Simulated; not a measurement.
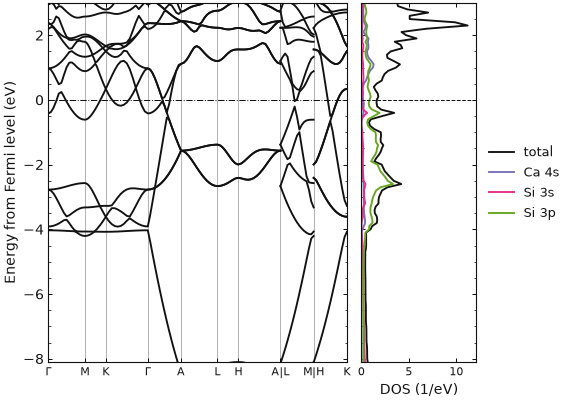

Band structure and density of states. Energies are counted from the Fermi level. The partial curves are projected on Löwdin-orthogonalised atomic shells; they sum to less than the total at higher energies, where shells without a projector contribute.

What lattice type does the k path imply?

Answer. A hexagonal (primitive) lattice: the path Γ–M–K–Γ–A–L–H–A|L–M|H–K runs through the special points of its Brillouin zone.

The input:

```
crystal:
  lattice:
    - [5.0431600801, 0.0, 0.0]
    - [-2.52158004, 4.3675047447, 0.0]
    - [0.0, 0.0, 4.7783610606]
  atoms:
    - { symbol: Ca, position: [0.3333333333, 0.6666666667, 0.75] }
    - { symbol: Ca, position: [0.6666666667, 0.3333333333, 0.25] }
    - { symbol: Si, position: [0.0, 0.0, 0.75] }
    - { symbol: Si, position: [0.0, 0.0, 0.25] }
basis:
  ecutwfc: 420
kpoints:
  mp_grid: { grid: [12, 12, 10] }
  band_path:
    path:
      - [[0.0, 0.0, 0.0], [0.5, 0.0, 0.0], [0.33333333, 0.33333333, 0.0], [0.0, 0.0, 0.0], [0.0, 0.0, 0.5], [0.5, 0.0, 0.5], [0.33333333, 0.33333333, 0.5], [0.0, 0.0, 0.5]]
      - [[0.5, 0.0, 0.5], [0.5, 0.0, 0.0]]
      - [[0.33333333, 0.33333333, 0.5], [0.33333333, 0.33333333, 0.0]]
    npoints: 14
hamiltonian:
  xc: pbe
scf:
  occupations: { method: gaussian, width: 0.1 }
  n_extra_bands: 10
output:
  forces: true
  stress: true
  eigenvalues: true
  populations: true
  dos: { projected: true, de: 0.02, nscf_kmesh: { grid: [15, 15, 12] } }
  bader: true
  write_density: true
  write_potential: true
  elf: true
  volumetric_format: npy
```

Run as:
```bash
dft run input.yaml --threads 1 --pin off --max-ram 2560MiB --backend cpu --events-out ev --progress --plain --runs-dir out
```

Does this material conduct, going by its bands?

Answer. A metal: 2 bands cross the Fermi level along this path.

The structure is an invented one, so it need not be a known or stable phase.

Timing: the PBE single point behind this (4 atoms in its input) took 83 s on one thread of Intel Xeon Platinum 8488C (Sapphire Rapids), with a peak memory of 0.61 GiB. The host was shared, so the time is rough. The program was a development build.
